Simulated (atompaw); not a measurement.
## Pseudopotential generation, with input and output: In

Indium (In, Z = 49), core [Ar] 3d10, reference valence 4s2 4p6 4d10 5s2 5p1, valence charge 21. Level asked for: PAW (atompaw) potential, PBE, scalar-relativistic, made with atompaw 4.2.0.5.

### Input
```
In 49
GGA-PBE scalarrelativistic loggrid 1500 logderivrange -11 5 401
5 5 4 0 0 0
5 1 1
0 0 0
c
c
c
v
v
c
c
v
v
c
v
2
1.80 1.45 1.70 1.45
n
n
y
0.7
n
modrrkj vanderbiltortho sinc
bessel
1.10
1.30
1.55
1.80
1.80
0.45
```

The lines that ask for output files, and the closing END, are left off the end of the input.

Launched with:
```bash
atompaw < In.input > In.log
```

### Output
```
 Completed calculations for In (AE)

 Exchange-correlation type: GGA, Perdew-Burke-Ernzerhof

 Radial integration grid is logarithmic
 r0 =   1.7725997E-04 h =   8.6857385E-03   n =      1500 rmax =   8.0000000E+01

 Scalar relativistic calculation

 AEatom converged in  29 iterations
   nz     =  49.00
   delta  =       9.695007957206E-16

 All Electron Orbital energies:
  n  l      occupancy      energy
  1  0      2.0000000E+00 -2.0399100E+03
  2  0      2.0000000E+00 -3.0543362E+02
  3  0      2.0000000E+00 -5.7958662E+01
  4  0      2.0000000E+00 -8.7948217E+00
  5  0      2.0000000E+00 -6.0352993E-01
  2  1      6.0000000E+00 -2.7413736E+02
  3  1      6.0000000E+00 -4.7710524E+01
  4  1      6.0000000E+00 -5.7424632E+00
  5  1      1.0000000E+00 -1.8512190E-01
  3  2      1.0000000E+01 -3.1803706E+01
  4  2      1.0000000E+01 -1.3687844E+00

 Total energy
   Total                    :   -11763.27201506159508

 ---
 Completed calculations for In (SC)

 Exchange-correlation type: GGA, Perdew-Burke-Ernzerhof

 Radial integration grid is logarithmic
 r0 =   1.7725997E-04 h =   8.6857385E-03   n =      1500 rmax =   8.0000000E+01

 Scalar relativistic calculation

 SCatom converged in   6 iterations
   nz     =  49.00
   delta  =       3.062263147445E-15

 Valence Electron Orbital energies:
  n  l      occupancy      energy
   4  0      2.0000000E+00 -8.7948217E+00
   5  0      2.0000000E+00 -6.0352993E-01
   4  1      6.0000000E+00 -5.7424632E+00
   5  1      1.0000000E+00 -1.8512190E-01
   4  2      1.0000000E+01 -1.3687844E+00

 Total energy
   Total                    :   -11763.27201503243305
   Valence                  :     -658.17863485532234

 PAW parameters:
       lmax =            2
         rc =    1.8129386593712764
        irc =         1064
   rc_shape =    1.4590447229461083
    rc_vloc =    1.7059852426837414
    rc_core =    1.4590447229461083
   Vloc: truncated form - Vps(r)=A.sin(qr)/r for r<rc
   Projector type: modified RKKJ projectors + Vanderbilt ortho.
   Sinc^2 compensation charge shape zeroed at   1.4590E+00

 Number of basis functions     6
 No.   n  nodes  l      Energy         Cp coeff         Occ
  1    4    3    0   -0.8794822E+01  0.3419927E+00  0.2000000E+01
  2    5    4    0   -0.6035299E+00  0.8636965E+01  0.2000000E+01
  3    4    2    1   -0.5742463E+01 -0.1661293E+01  0.6000000E+01
  4    5    3    1   -0.1851219E+00 -0.1837223E+03  0.1000000E+01
  5    4    1    2   -0.1368784E+01  0.7821782E+00  0.1000000E+02
  6  999    2    2    0.7000000E+00  0.8042732E-02  0.0000000E+00

 Eigenvalues of overlap operator (in the basis of projectors):
    1       -5.24957401E-01
    2        3.89462090E-01
    3        1.77694129E+00
    4        1.15383082E+01
    5        1.17051906E+01
    6        1.01738678E+02

The overlap operator has at least one negative eigenvalue!
It might be not positive definite...
Program is stopping.
This probably means that your projectors are too similar
or that your PAW basis is incomplete.
Advice: try to change your input parameters (f.i. : reference energies).
```

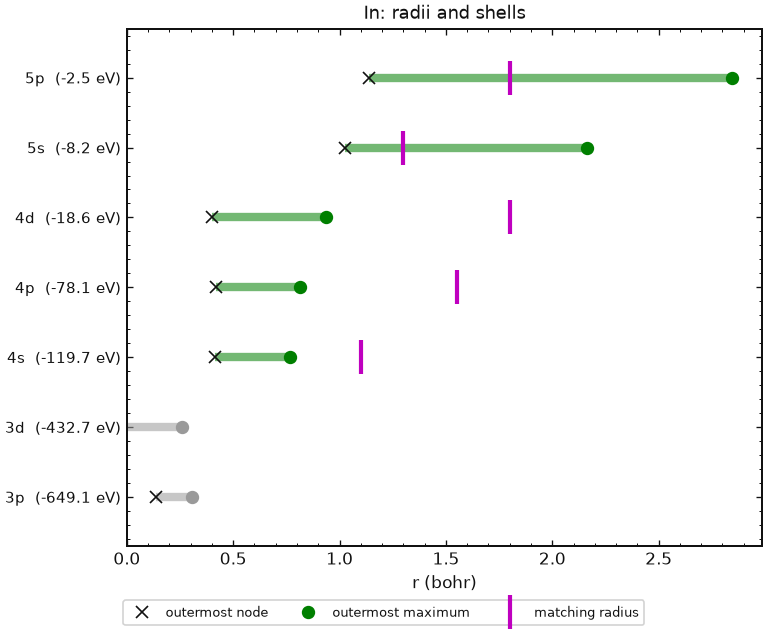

**Figure 1.** Outer shells of the all-electron reference atom: each bar runs from the outermost node (or the nucleus) to the outermost maximum of u(r); the tick is the radius chosen for the pseudo-wave. Shells without a tick have no pseudo-wave of their own. Levels, nodes and maxima are from ld1.x, scalar-relativistic.

- Radii against the shells: 4s: 1.10 bohr, outside the maximum; 4p: 1.55 bohr, outside the maximum; 4d: 1.80 bohr, outside the maximum; 5s: 1.30 bohr, between node and maximum; 5p: 1.80 bohr, between node and maximum.

### Outcome

```
 quantity                      value
  outcome        ended with an error
 hardware  1 CPU thread, shared host
wall time                      3.8 s
```

### What went wrong

The generator stopped with the message “atompaw: The overlap operator has at least one negative eigenvalue!”. In words: the overlap operator built from these waves and projectors is not positive definite.
